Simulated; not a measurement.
## SiNH6ClOF2: molecular dynamics (part 2 of 3)

The same run, continued: SiNH6ClOF2; RKS PBE0/6-31G*. It belongs to a series of runs on one base structure; here: dynamics from the highest image of the converged band.

Geometry of the input (Å):
```
Si -0.9483  0.7491  -0.8127
Cl 2.0502  0.5754  -0.8185
F  -0.8047  0.7936  -2.3938
F  -2.5305  0.7635  -0.5225
H  -0.4028  1.8988  -0.0907
H  0.3237  -0.7177  0.9853
N  -0.5369  -0.8538  -0.1482
H  1.7926  -0.0655  0.7439
O  1.2494  -0.5364  1.5888
H  -1.3724  -1.4176  0.0050
H  0.0939  -1.3530  -0.7775
H  1.0858  0.1638  2.2410
```

**Log, continued**
```
md step   101: t =    50.50 fs  T =   557.5 K  F+E_penalty+E_count = -29455.66625060 eV  E_kin = 0.720560 eV  conserved = -29454.94569016 eV  (29 SCF iters)
md step   102: t =    51.00 fs  T =   528.7 K  F+E_penalty+E_count = -29455.62805890 eV  E_kin = 0.683447 eV  conserved = -29454.94461144 eV  (30 SCF iters)
md step   103: t =    51.50 fs  T =   507.1 K  F+E_penalty+E_count = -29455.59904156 eV  E_kin = 0.655416 eV  conserved = -29454.94362562 eV  (29 SCF iters)
md step   104: t =    52.00 fs  T =   503.5 K  F+E_penalty+E_count = -29455.59436097 eV  E_kin = 0.650867 eV  conserved = -29454.94349443 eV  (29 SCF iters)
md step   105: t =    52.50 fs  T =   519.8 K  F+E_penalty+E_count = -29455.61616062 eV  E_kin = 0.671867 eV  conserved = -29454.94429385 eV  (29 SCF iters)
md step   106: t =    53.00 fs  T =   547.0 K  F+E_penalty+E_count = -29455.65243783 eV  E_kin = 0.707086 eV  conserved = -29454.94535178 eV  (30 SCF iters)
md step   107: t =    53.50 fs  T =   572.9 K  F+E_penalty+E_count = -29455.68651173 eV  E_kin = 0.740489 eV  conserved = -29454.94602317 eV  (29 SCF iters)
md step   108: t =    54.00 fs  T =   588.3 K  F+E_penalty+E_count = -29455.70665699 eV  E_kin = 0.760476 eV  conserved = -29454.94618132 eV  (29 SCF iters)
md step   109: t =    54.50 fs  T =   590.0 K  F+E_penalty+E_count = -29455.70871146 eV  E_kin = 0.762696 eV  conserved = -29454.94601591 eV  (29 SCF iters)
md step   110: t =    55.00 fs  T =   578.8 K  F+E_penalty+E_count = -29455.69384076 eV  E_kin = 0.748140 eV  conserved = -29454.94570067 eV  (29 SCF iters)
md step   111: t =    55.50 fs  T =   557.6 K  F+E_penalty+E_count = -29455.66605566 eV  E_kin = 0.720748 eV  conserved = -29454.94530762 eV  (29 SCF iters)
md step   112: t =    56.00 fs  T =   530.8 K  F+E_penalty+E_count = -29455.63100574 eV  E_kin = 0.686138 eV  conserved = -29454.94486763 eV  (30 SCF iters)
md step   113: t =    56.50 fs  T =   503.6 K  F+E_penalty+E_count = -29455.59537924 eV  E_kin = 0.650962 eV  conserved = -29454.94441718 eV  (30 SCF iters)
md step   114: t =    57.00 fs  T =   481.4 K  F+E_penalty+E_count = -29455.56621804 eV  E_kin = 0.622206 eV  conserved = -29454.94401174 eV  (30 SCF iters)
md step   115: t =    57.50 fs  T =   469.0 K  F+E_penalty+E_count = -29455.54992951 eV  E_kin = 0.606200 eV  conserved = -29454.94372953 eV  (31 SCF iters)
md step   116: t =    58.00 fs  T =   469.8 K  F+E_penalty+E_count = -29455.55094556 eV  E_kin = 0.607271 eV  conserved = -29454.94367497 eV  (27 SCF iters)
md step   117: t =    58.50 fs  T =   484.4 K  F+E_penalty+E_count = -29455.57006170 eV  E_kin = 0.626106 eV  conserved = -29454.94395545 eV  (30 SCF iters)
md step   118: t =    59.00 fs  T =   509.2 K  F+E_penalty+E_count = -29455.60285497 eV  E_kin = 0.658231 eV  conserved = -29454.94462393 eV  (30 SCF iters)
md step   119: t =    59.50 fs  T =   536.5 K  F+E_penalty+E_count = -29455.63908991 eV  E_kin = 0.693496 eV  conserved = -29454.94559434 eV  (29 SCF iters)
md step   120: t =    60.00 fs  T =   555.3 K  F+E_penalty+E_count = -29455.66434444 eV  E_kin = 0.717770 eV  conserved = -29454.94657417 eV  (29 SCF iters)
md step   121: t =    60.50 fs  T =   555.2 K  F+E_penalty+E_count = -29455.66476221 eV  E_kin = 0.717684 eV  conserved = -29454.94707809 eV  (29 SCF iters)
md step   122: t =    61.00 fs  T =   532.1 K  F+E_penalty+E_count = -29455.63444067 eV  E_kin = 0.687808 eV  conserved = -29454.94663239 eV  (29 SCF iters)
md step   123: t =    61.50 fs  T =   492.7 K  F+E_penalty+E_count = -29455.58208174 eV  E_kin = 0.636876 eV  conserved = -29454.94520618 eV  (29 SCF iters)
md step   124: t =    62.00 fs  T =   454.2 K  F+E_penalty+E_count = -29455.53059346 eV  E_kin = 0.587039 eV  conserved = -29454.94355467 eV  (30 SCF iters)
md step   125: t =    62.50 fs  T =   435.2 K  F+E_penalty+E_count = -29455.50535183 eV  E_kin = 0.562508 eV  conserved = -29454.94284389 eV  (30 SCF iters)
md step   126: t =    63.00 fs  T =   443.7 K  F+E_penalty+E_count = -29455.51710845 eV  E_kin = 0.573496 eV  conserved = -29454.94361280 eV  (24 SCF iters)
md step   127: t =    63.50 fs  T =   471.1 K  F+E_penalty+E_count = -29455.55420082 eV  E_kin = 0.608955 eV  conserved = -29454.94524584 eV  (30 SCF iters)
md step   128: t =    64.00 fs  T =   498.8 K  F+E_penalty+E_count = -29455.59133427 eV  E_kin = 0.644693 eV  conserved = -29454.94664094 eV  (29 SCF iters)
md step   129: t =    64.50 fs  T =   509.6 K  F+E_penalty+E_count = -29455.60587953 eV  E_kin = 0.658744 eV  conserved = -29454.94713541 eV  (29 SCF iters)
md step   130: t =    65.00 fs  T =   496.4 K  F+E_penalty+E_count = -29455.58843703 eV  E_kin = 0.641701 eV  conserved = -29454.94673627 eV  (29 SCF iters)
md step   131: t =    65.50 fs  T =   462.4 K  F+E_penalty+E_count = -29455.54356782 eV  E_kin = 0.597756 eV  conserved = -29454.94581185 eV  (29 SCF iters)
md step   132: t =    66.00 fs  T =   417.6 K  F+E_penalty+E_count = -29455.48461723 eV  E_kin = 0.539849 eV  conserved = -29454.94476810 eV  (29 SCF iters)
md step   133: t =    66.50 fs  T =   374.1 K  F+E_penalty+E_count = -29455.42744083 eV  E_kin = 0.483533 eV  conserved = -29454.94390786 eV  (29 SCF iters)
md step   134: t =    67.00 fs  T =   342.0 K  F+E_penalty+E_count = -29455.38544832 eV  E_kin = 0.442040 eV  conserved = -29454.94340873 eV  (29 SCF iters)
md step   135: t =    67.50 fs  T =   327.4 K  F+E_penalty+E_count = -29455.36655951 eV  E_kin = 0.423224 eV  conserved = -29454.94333557 eV  (28 SCF iters)
md step   136: t =    68.00 fs  T =   331.4 K  F+E_penalty+E_count = -29455.37200786 eV  E_kin = 0.428348 eV  conserved = -29454.94366028 eV  (30 SCF iters)
md step   137: t =    68.50 fs  T =   350.0 K  F+E_penalty+E_count = -29455.39670569 eV  E_kin = 0.452413 eV  conserved = -29454.94429300 eV  (30 SCF iters)
md step   138: t =    69.00 fs  T =   375.7 K  F+E_penalty+E_count = -29455.43072238 eV  E_kin = 0.485619 eV  conserved = -29454.94510296 eV  (29 SCF iters)
md step   139: t =    69.50 fs  T =   398.9 K  F+E_penalty+E_count = -29455.46150826 eV  E_kin = 0.515587 eV  conserved = -29454.94592172 eV  (29 SCF iters)
md step   140: t =    70.00 fs  T =   410.2 K  F+E_penalty+E_count = -29455.47674268 eV  E_kin = 0.530204 eV  conserved = -29454.94653862 eV  (29 SCF iters)
md step   141: t =    70.50 fs  T =   403.1 K  F+E_penalty+E_count = -29455.46774901 eV  E_kin = 0.521024 eV  conserved = -29454.94672490 eV  (29 SCF iters)
md step   142: t =    71.00 fs  T =   376.5 K  F+E_penalty+E_count = -29455.43299519 eV  E_kin = 0.486686 eV  conserved = -29454.94630910 eV  (29 SCF iters)
md step   143: t =    71.50 fs  T =   336.6 K  F+E_penalty+E_count = -29455.38043400 eV  E_kin = 0.435121 eV  conserved = -29454.94531252 eV  (29 SCF iters)
md step   144: t =    72.00 fs  T =   295.9 K  F+E_penalty+E_count = -29455.32662340 eV  E_kin = 0.382516 eV  conserved = -29454.94410790 eV  (29 SCF iters)
md step   145: t =    72.50 fs  T =   268.6 K  F+E_penalty+E_count = -29455.29053572 eV  E_kin = 0.347145 eV  conserved = -29454.94339079 eV  (30 SCF iters)
md step   146: t =    73.00 fs  T =   262.6 K  F+E_penalty+E_count = -29455.28308282 eV  E_kin = 0.339389 eV  conserved = -29454.94369355 eV  (30 SCF iters)
md step   147: t =    73.50 fs  T =   274.5 K  F+E_penalty+E_count = -29455.29959615 eV  E_kin = 0.354804 eV  conserved = -29454.94479165 eV  (29 SCF iters)
md step   148: t =    74.00 fs  T =   291.9 K  F+E_penalty+E_count = -29455.32322416 eV  E_kin = 0.377365 eV  conserved = -29454.94585908 eV  (29 SCF iters)
md step   149: t =    74.50 fs  T =   302.2 K  F+E_penalty+E_count = -29455.33693892 eV  E_kin = 0.390684 eV  conserved = -29454.94625464 eV  (29 SCF iters)
md step   150: t =    75.00 fs  T =   299.6 K  F+E_penalty+E_count = -29455.33325963 eV  E_kin = 0.387307 eV  conserved = -29454.94595300 eV  (29 SCF iters)
md step   151: t =    75.50 fs  T =   286.2 K  F+E_penalty+E_count = -29455.31525204 eV  E_kin = 0.369932 eV  conserved = -29454.94532048 eV  (29 SCF iters)
md step   152: t =    76.00 fs  T =   268.3 K  F+E_penalty+E_count = -29455.29148275 eV  E_kin = 0.346758 eV  conserved = -29454.94472444 eV  (29 SCF iters)
md step   153: t =    76.50 fs  T =   252.3 K  F+E_penalty+E_count = -29455.27051502 eV  E_kin = 0.326167 eV  conserved = -29454.94434825 eV  (29 SCF iters)
md step   154: t =    77.00 fs  T =   242.7 K  F+E_penalty+E_count = -29455.25793448 eV  E_kin = 0.313728 eV  conserved = -29454.94420637 eV  (29 SCF iters)
md step   155: t =    77.50 fs  T =   241.1 K  F+E_penalty+E_count = -29455.25592268 eV  E_kin = 0.311694 eV  conserved = -29454.94422818 eV  (27 SCF iters)
md step   156: t =    78.00 fs  T =   247.5 K  F+E_penalty+E_count = -29455.26423843 eV  E_kin = 0.319919 eV  conserved = -29454.94431950 eV  (29 SCF iters)
md step   157: t =    78.50 fs  T =   260.9 K  F+E_penalty+E_count = -29455.28164004 eV  E_kin = 0.337243 eV  conserved = -29454.94439739 eV  (30 SCF iters)
md step   158: t =    79.00 fs  T =   280.6 K  F+E_penalty+E_count = -29455.30711847 eV  E_kin = 0.362685 eV  conserved = -29454.94443356 eV  (29 SCF iters)
md step   159: t =    79.50 fs  T =   306.2 K  F+E_penalty+E_count = -29455.34024993 eV  E_kin = 0.395745 eV  conserved = -29454.94450494 eV  (29 SCF iters)
md step   160: t =    80.00 fs  T =   336.7 K  F+E_penalty+E_count = -29455.37997296 eV  E_kin = 0.435190 eV  conserved = -29454.94478333 eV  (29 SCF iters)
md step   161: t =    80.50 fs  T =   368.8 K  F+E_penalty+E_count = -29455.42210751 eV  E_kin = 0.476728 eV  conserved = -29454.94537977 eV  (29 SCF iters)
md step   162: t =    81.00 fs  T =   396.0 K  F+E_penalty+E_count = -29455.45797074 eV  E_kin = 0.511850 eV  conserved = -29454.94612076 eV  (29 SCF iters)
md step   163: t =    81.50 fs  T =   410.6 K  F+E_penalty+E_count = -29455.47721257 eV  E_kin = 0.530696 eV  conserved = -29454.94651652 eV  (29 SCF iters)
md step   164: t =    82.00 fs  T =   409.2 K  F+E_penalty+E_count = -29455.47502135 eV  E_kin = 0.528914 eV  conserved = -29454.94610745 eV  (29 SCF iters)
md step   165: t =    82.50 fs  T =   397.3 K  F+E_penalty+E_count = -29455.45850945 eV  E_kin = 0.513532 eV  conserved = -29454.94497737 eV  (29 SCF iters)
md step   166: t =    83.00 fs  T =   387.7 K  F+E_penalty+E_count = -29455.44504188 eV  E_kin = 0.501164 eV  conserved = -29454.94387787 eV  (29 SCF iters)
md step   167: t =    83.50 fs  T =   392.6 K  F+E_penalty+E_count = -29455.45112927 eV  E_kin = 0.507502 eV  conserved = -29454.94362729 eV  (30 SCF iters)
md step   168: t =    84.00 fs  T =   414.9 K  F+E_penalty+E_count = -29455.48058086 eV  E_kin = 0.536244 eV  conserved = -29454.94433685 eV  (29 SCF iters)
md step   169: t =    84.50 fs  T =   446.6 K  F+E_penalty+E_count = -29455.52267767 eV  E_kin = 0.577275 eV  conserved = -29454.94540244 eV  (29 SCF iters)
md step   170: t =    85.00 fs  T =   475.4 K  F+E_penalty+E_count = -29455.56070085 eV  E_kin = 0.614530 eV  conserved = -29454.94617066 eV  (30 SCF iters)
md step   171: t =    85.50 fs  T =   491.5 K  F+E_penalty+E_count = -29455.58175416 eV  E_kin = 0.635363 eV  conserved = -29454.94639117 eV  (29 SCF iters)
md step   172: t =    86.00 fs  T =   491.2 K  F+E_penalty+E_count = -29455.58110896 eV  E_kin = 0.634956 eV  conserved = -29454.94615292 eV  (29 SCF iters)
md step   173: t =    86.50 fs  T =   476.4 K  F+E_penalty+E_count = -29455.56141606 eV  E_kin = 0.615776 eV  conserved = -29454.94564005 eV  (29 SCF iters)
md step   174: t =    87.00 fs  T =   452.7 K  F+E_penalty+E_count = -29455.53013201 eV  E_kin = 0.585142 eV  conserved = -29454.94498998 eV  (27 SCF iters)
md step   175: t =    87.50 fs  T =   427.8 K  F+E_penalty+E_count = -29455.49731898 eV  E_kin = 0.553024 eV  conserved = -29454.94429470 eV  (29 SCF iters)
md step   176: t =    88.00 fs  T =   410.2 K  F+E_penalty+E_count = -29455.47394677 eV  E_kin = 0.530274 eV  conserved = -29454.94367288 eV  (30 SCF iters)
md step   177: t =    88.50 fs  T =   407.3 K  F+E_penalty+E_count = -29455.46978392 eV  E_kin = 0.526472 eV  conserved = -29454.94331155 eV  (23 SCF iters)
md step   178: t =    89.00 fs  T =   423.2 K  F+E_penalty+E_count = -29455.49037987 eV  E_kin = 0.546973 eV  conserved = -29454.94340720 eV  (23 SCF iters)
md step   179: t =    89.50 fs  T =   456.5 K  F+E_penalty+E_count = -29455.53411092 eV  E_kin = 0.590089 eV  conserved = -29454.94402204 eV  (30 SCF iters)
md step   180: t =    90.00 fs  T =   500.1 K  F+E_penalty+E_count = -29455.59136564 eV  E_kin = 0.646369 eV  conserved = -29454.94499642 eV  (30 SCF iters)
md step   181: t =    90.50 fs  T =   542.4 K  F+E_penalty+E_count = -29455.64710647 eV  E_kin = 0.701097 eV  conserved = -29454.94600958 eV  (30 SCF iters)
md step   182: t =    91.00 fs  T =   571.9 K  F+E_penalty+E_count = -29455.68590499 eV  E_kin = 0.739186 eV  conserved = -29454.94671939 eV  (29 SCF iters)
md step   183: t =    91.50 fs  T =   580.6 K  F+E_penalty+E_count = -29455.69736048 eV  E_kin = 0.750503 eV  conserved = -29454.94685702 eV  (29 SCF iters)
md step   184: t =    92.00 fs  T =   567.9 K  F+E_penalty+E_count = -29455.68030946 eV  E_kin = 0.734027 eV  conserved = -29454.94628266 eV  (29 SCF iters)
md step   185: t =    92.50 fs  T =   541.2 K  F+E_penalty+E_count = -29455.64470787 eV  E_kin = 0.699596 eV  conserved = -29454.94511152 eV  (30 SCF iters)
md step   186: t =    93.00 fs  T =   514.8 K  F+E_penalty+E_count = -29455.60932475 eV  E_kin = 0.665471 eV  conserved = -29454.94385385 eV  (30 SCF iters)
md step   187: t =    93.50 fs  T =   503.1 K  F+E_penalty+E_count = -29455.59362266 eV  E_kin = 0.650362 eV  conserved = -29454.94326030 eV  (31 SCF iters)
md step   188: t =    94.00 fs  T =   512.8 K  F+E_penalty+E_count = -29455.60660701 eV  E_kin = 0.662864 eV  conserved = -29454.94374342 eV  (30 SCF iters)
md step   189: t =    94.50 fs  T =   538.4 K  F+E_penalty+E_count = -29455.64092267 eV  E_kin = 0.695968 eV  conserved = -29454.94495491 eV  (30 SCF iters)
md step   190: t =    95.00 fs  T =   566.2 K  F+E_penalty+E_count = -29455.67792643 eV  E_kin = 0.731822 eV  conserved = -29454.94610401 eV  (29 SCF iters)
md step   191: t =    95.50 fs  T =   582.3 K  F+E_penalty+E_count = -29455.69934140 eV  E_kin = 0.752729 eV  conserved = -29454.94661283 eV  (29 SCF iters)
md step   192: t =    96.00 fs  T =   580.1 K  F+E_penalty+E_count = -29455.69624910 eV  E_kin = 0.749865 eV  conserved = -29454.94638378 eV  (29 SCF iters)
md step   193: t =    96.50 fs  T =   561.2 K  F+E_penalty+E_count = -29455.67109641 eV  E_kin = 0.725442 eV  conserved = -29454.94565441 eV  (27 SCF iters)
md step   194: t =    97.00 fs  T =   533.5 K  F+E_penalty+E_count = -29455.63437797 eV  E_kin = 0.689594 eV  conserved = -29454.94478391 eV  (29 SCF iters)
md step   195: t =    97.50 fs  T =   506.7 K  F+E_penalty+E_count = -29455.59912087 eV  E_kin = 0.655005 eV  conserved = -29454.94411618 eV  (29 SCF iters)
md step   196: t =    98.00 fs  T =   488.6 K  F+E_penalty+E_count = -29455.57548792 eV  E_kin = 0.631624 eV  conserved = -29454.94386419 eV  (30 SCF iters)
md step   197: t =    98.50 fs  T =   482.3 K  F+E_penalty+E_count = -29455.56741787 eV  E_kin = 0.623399 eV  conserved = -29454.94401908 eV  (30 SCF iters)
md step   198: t =    99.00 fs  T =   486.1 K  F+E_penalty+E_count = -29455.57264801 eV  E_kin = 0.628268 eV  conserved = -29454.94437962 eV  (30 SCF iters)
md step   199: t =    99.50 fs  T =   495.9 K  F+E_penalty+E_count = -29455.58565163 eV  E_kin = 0.640937 eV  conserved = -29454.94471415 eV  (30 SCF iters)
these checks for a lower state are left out or cut short: starts, cluster_reference, orbital_swaps, neighbouring_geometries, increment
1132 factors; integrals over basis functions are off by at most 4.5e-4 eV
mean field evaluation 1568: about -29455.6011 eV, gradient 2.2e-5 eV
mean field -29455.60112963 eV, -1082.4733757904 hartree, gradient 9.5e-6 eV, S^2 0.000000; 0 other end points of the search recorded, 0 dependent functions left out
the calculation of the forces begins
reference -29455.60115688 eV, -1082.4733767916 hartree; 35, 35 occupied and 75, 75 virtual orbitals, 1132 factors
1132 factors; integrals over basis functions are off by at most 4.5e-4 eV
mean field -29455.60112963 eV, -1082.4733757904 hartree, gradient 9.5e-6 eV, S^2 0.000000; 1 other end points of the search recorded, 0 dependent functions left out
the calculation of the forces begins
reference -29455.60115688 eV, -1082.4733767916 hartree; 35, 35 occupied and 75, 75 virtual orbitals, 1132 factors
md step   200: t =   100.00 fs  T =   507.7 K  F+E_penalty+E_count = -29455.60112963 eV  E_kin = 0.656209 eV  conserved = -29454.94492040 eV  (28 SCF iters)
```

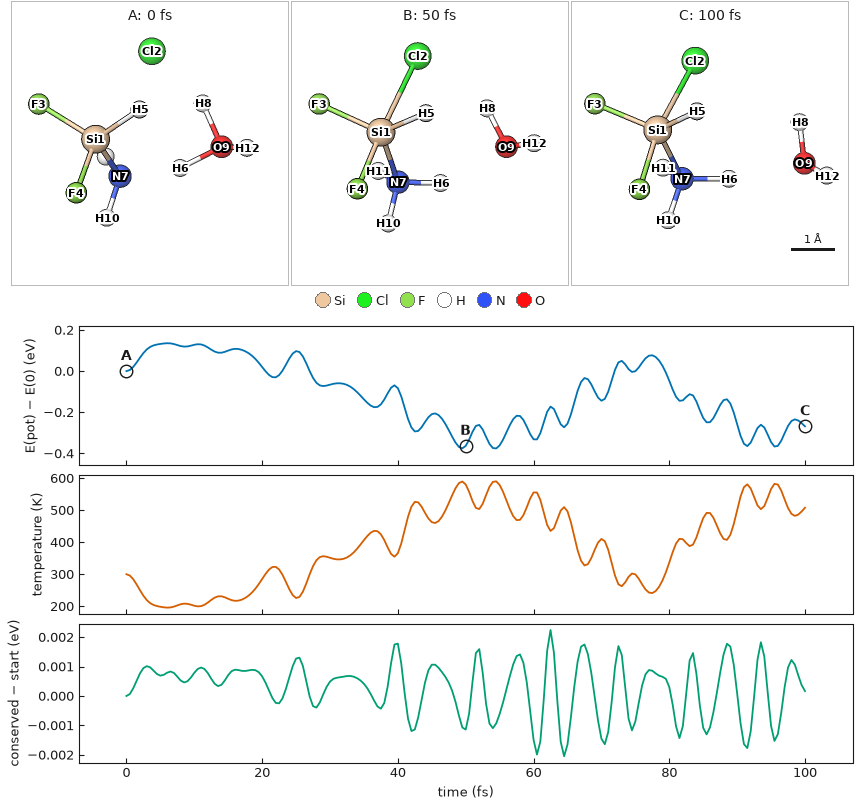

Frames of the molecular dynamics (ball-and-stick, seen at a tilt) above the curves, on which the letters mark them. The trajectory kept here has 201 frames over 100 fs. The temperature starts at 300 K, ranges from 196 to 590 K and averages 445 K over the second half. The potential energy ends 0.268 eV below its first value. The conserved quantity stays within 0.0043 eV. After an unweighted best fit of the last frame on the first, the root-mean-square displacement is 0.42 Å, and Cl2 has moved furthest (0.76 Å).

```
Total energy: -29455.60115688 eV, -1082.4733767916 hartree
Atom 0 at    -0.668548     0.857905    -0.893427 Å, force    -0.202244    -0.342857     0.377488 eV/Å
Atom 1 at     1.612689     0.676048    -1.025829 Å, force    -0.218384     0.042388     0.228049 eV/Å
Atom 2 at    -0.754575     0.796749    -2.499774 Å, force    -0.331693    -0.056218     0.304651 eV/Å
Atom 3 at    -2.308307     0.777804    -0.536860 Å, force     1.151825    -0.432564    -0.395424 eV/Å
Atom 4 at    -0.498952     2.096491    -0.115981 Å, force     0.183589     0.075201    -0.017352 eV/Å
Atom 5 at     0.144019    -0.990944     0.836290 Å, force    -1.081991     0.390610    -1.681815 eV/Å
Atom 6 at    -0.461656    -0.935437    -0.102056 Å, force     0.501644    -1.227497     1.031113 eV/Å
Atom 7 at     1.951065    -0.256462     1.689298 Å, force    -0.102171    -0.041462     0.092556 eV/Å
Atom 8 at     1.357029    -0.838033     2.197247 Å, force     0.097319    -0.425010    -1.009069 eV/Å
Atom 9 at    -1.364280    -1.404926     0.051156 Å, force    -0.054966     0.595571     0.373601 eV/Å
Atom 10 at    -0.003912    -1.612518    -0.741422 Å, force     0.250456     0.896102     0.153875 eV/Å
Atom 11 at     0.997553    -0.301825     2.897008 Å, force    -0.193384     0.525736     0.542326 eV/Å
Dipole moment:    -0.183787    -0.715243     0.970301 e Å
```

The PBE0/6-31G* dynamics run behind this (12 atoms in its input) needed 9 min of wall time on 2 threads of AMD EPYC 7R13 (Zen 3), with a peak memory of 0.28 GiB. Command: `dft run input.yaml --threads 2 --pin off --max-ram 3072MiB --backend cpu --events-out ev --progress --plain --runs-dir out`. The host was shared, so the time is rough. The program was a development build.
